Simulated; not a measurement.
# Calculations on C3H11BSn

### Relaxation

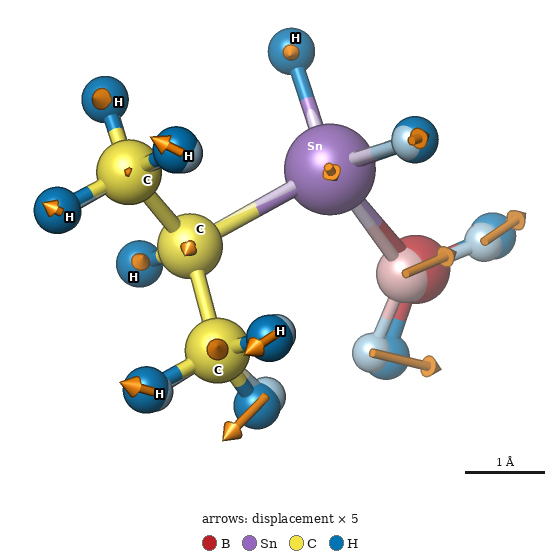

This is a relaxation of C$_{3}$H$_{11}$BSn. The starting structure is drawn faded, the final one solid; orange arrows show the displacements, 5 times their true length. The two geometries are superimposed by the best rigid fit.

Style: ball-and-stick. Shown from a free direction.

The run was meant to prepare an end point of a later path (torsion) calculation, from a guessed geometry; whether the relaxed structure still is that end point isn't judged here.

All numbers below come from RHF/def2-SVP. (no spin polarisation; force threshold 0.015 eV/Å; at most 40 steps)

Question: What did the optimiser do to the structure, and how much energy did it gain?

Answer: Over 5 accepted moves (6 points after the start) the energy falls by 12.3 kcal/mol. The largest force component goes from 4.9 to 0.01 eV/Å. The line search rejected the trial step at point 4 of the run, counted from 0. The atom that moves furthest after the best rigid fit is an H atom (0.24 Å). Largest moves by element: H 0.24 Å, B 0.21 Å, C 0.08 Å, Sn 0.07 Å. Near-neighbour distances that change, for instance: B–H 1.124 → 1.200 Å, B–Sn 2.222 → 2.289 Å, C–Sn 2.129 → 2.192 Å, C–H 1.155 → 1.094 Å. Bond angles that change, for instance: H–C–H 115.4° → 107.2°, B–Sn–C 108.2° → 113.8°, C–C–H 106.5° → 112.1°.

### Relaxation

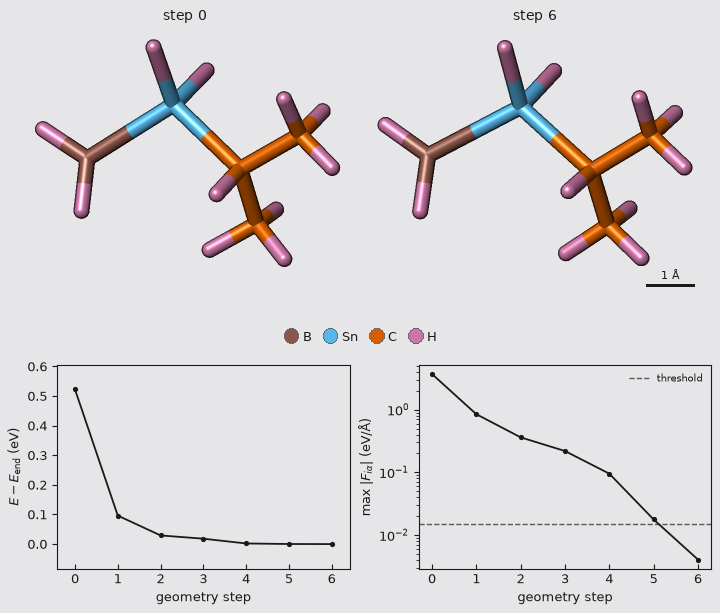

First and last geometry of a relaxation of C3H11BSn, with the history of the run. The picture is a stick view, seen at a tilt.

The run was meant to prepare an end point of a later path (torsion) calculation, from a guessed geometry; whether the relaxed structure still is that end point isn't judged here.

All numbers below come from RHF/def2-SVP.

The input:
```yaml
crystal:
  periodic: [false, false, false]
  atoms:
    - { symbol: B, position_ang: [-0.7916, 1.6641, 2.2054] }
    - { symbol: Sn, position_ang: [-1.1674, 0.8984, 0.154] }
    - { symbol: C, position_ang: [0.5726, -0.1416, -0.4983] }
    - { symbol: C, position_ang: [0.9657, -1.2916, 0.4635] }
    - { symbol: C, position_ang: [0.4215, -0.6459, -1.9339] }
    - { symbol: H, position_ang: [0.1895, 1.5423, 2.7409] }
    - { symbol: H, position_ang: [-1.6705, 2.3207, 2.7345] }
    - { symbol: H, position_ang: [-2.4764, -0.194, 0.1631] }
    - { symbol: H, position_ang: [-1.4884, 2.2327, -0.911] }
    - { symbol: H, position_ang: [1.4596, 0.5711, -0.4312] }
    - { symbol: H, position_ang: [0.23685, -2.02203, 0.59448] }
    - { symbol: H, position_ang: [1.16976, -0.79749, 1.48769] }
    - { symbol: H, position_ang: [1.9524, -1.66094, 0.16514] }
    - { symbol: H, position_ang: [1.3123, -1.1449, -2.2482] }
    - { symbol: H, position_ang: [-0.4403, -1.3567, -1.9718] }
    - { symbol: H, position_ang: [0.2315, 0.257, -2.5709] }
basis:
  gaussian: { orbitals: def2-SVP }
hamiltonian:
  xc: hf
relax:
  f_tol: 0.015
  max_steps: 40
```

Command:
```bash
dft run input.yaml --threads 2 --pin off --max-ram 3072MiB --backend cpu --events-out ev --progress --plain --runs-dir out
```

Read the history and describe the run.

It converged. The largest move after the best rigid fit is that of H6, 0.26 Å. Largest moves by element: H 0.26 Å, B 0.21 Å, Sn 0.08 Å, C 0.07 Å. Among the contacts that change: B1–H6 1.124 → 1.199 Å, B1–Sn2 2.222 → 2.290 Å, Sn2–C3 2.129 → 2.193 Å, C4–H12 1.155 → 1.093 Å. Among the angles between lasting bonds that change: H11–C4–H13 115.4° → 107.1°, C3–C4–H12 106.1° → 112.1°, B1–Sn2–C3 108.2° → 114.2°. After 6 geometry steps the energy has fallen by 0.522 eV. The largest force component goes from 3.7 to 0.0041 eV/Å.

### Path

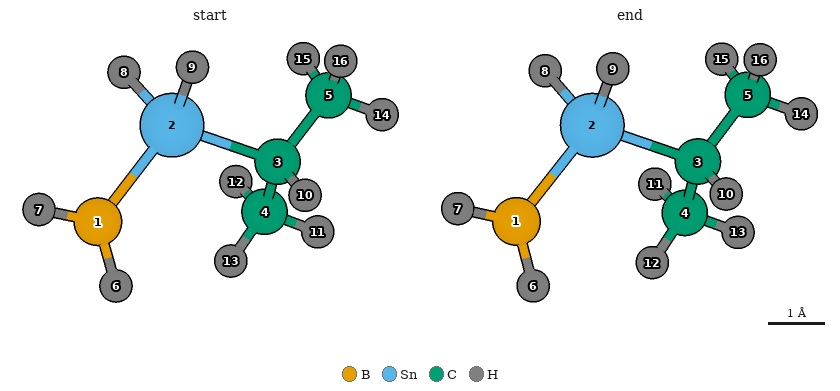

The two relaxed end points of a path for C$_{3}$H$_{11}$BSn. Style: ball-and-stick. Shown at a tilt.

Computed with RHF/def2-SVP.

Settings: 7 movable images; climbing image; force threshold 0.05 eV/Å; iteration limit 60.

Start:
```xyz
16

B    -0.8897    1.8248    2.3001
Sn   -1.1520    0.9287    0.2103
C     0.5966   -0.1872   -0.4989
C     0.9397   -1.3585    0.4263
C     0.4295   -0.6442   -1.9507
H     0.1151    1.6674    2.9361
H    -1.7627    2.4789    2.7988
H    -2.5085   -0.1328    0.2012
H    -1.4869    2.1852   -0.9183
H     1.4226    0.5298   -0.4602
H     1.8456   -1.8714    0.0871
H     0.1386   -2.1025    0.4489
H     1.1177   -1.0338    1.4542
H     1.3310   -1.1546   -2.3056
H    -0.4018   -1.3462   -2.0593
H     0.2424    0.1938   -2.6256
```

End:
```xyz
16

B    -1.0029    1.7539    2.3070
Sn   -1.1617    0.9213    0.1802
C     0.6197   -0.1647   -0.4946
C     0.9693   -1.3243    0.4426
C     0.4813   -0.6320   -1.9462
H    -0.0331    1.5797    2.9910
H    -1.9049    2.3892    2.7770
H    -2.5081   -0.1492    0.0852
H    -1.4613    2.2086   -0.9232
H     1.4319    0.5673   -0.4479
H     0.1773   -2.0781    0.4662
H     1.1355   -0.9879    1.4686
H     1.8840   -1.8290    0.1147
H     1.3959   -1.1299   -2.2847
H    -0.3373   -1.3473   -2.0636
H     0.2915    0.1997   -2.6280
```

Question: What barrier does the band find between them, and by what path?

Answer: The barrier is about 16.4 kJ/mol in both directions, with image 4 at the top; the ends have the same energy. The motion is a rotation about the C3–C4 bond by about 120°. No bond forms or breaks between the ends. Among the angles between lasting bonds that change up to the highest image: C3–C4–H12 111.6° → 114.2°. The band converged in 7 iterations. The largest component of the band force went from 9.9 to 0.049 eV/Å. The climbing image converged on the top of the path. Its vibrational analysis gives one imaginary mode (263i cm⁻¹), as a transition state must have.

Energies of the converged images:

| image | path (Å) | E (kJ/mol) |
| --- | --- | --- |
| 0 | 0.00 | 0.0 |
| 1 | 0.50 | 1.0 |
| 2 | 1.00 | 6.5 |
| 3 | 1.49 | 13.4 |
| 4 | 1.99 | 16.4 |
| 5 | 2.46 | 13.7 |
| 6 | 2.93 | 7.4 |
| 7 | 3.39 | 1.8 |
| 8 | 3.86 | 0.0 |

The geometry at the top of the path:

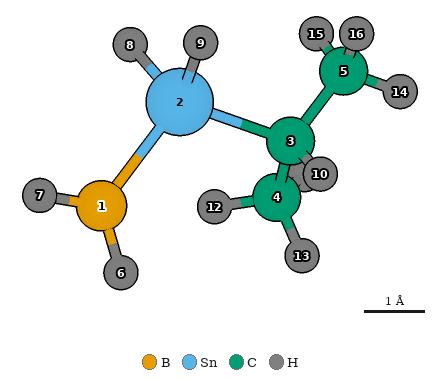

The run took 74 s on 2 threads of AMD EPYC 9R45 96-Core Processor (Zen 5) (shared host), peak memory 0.44 GiB.
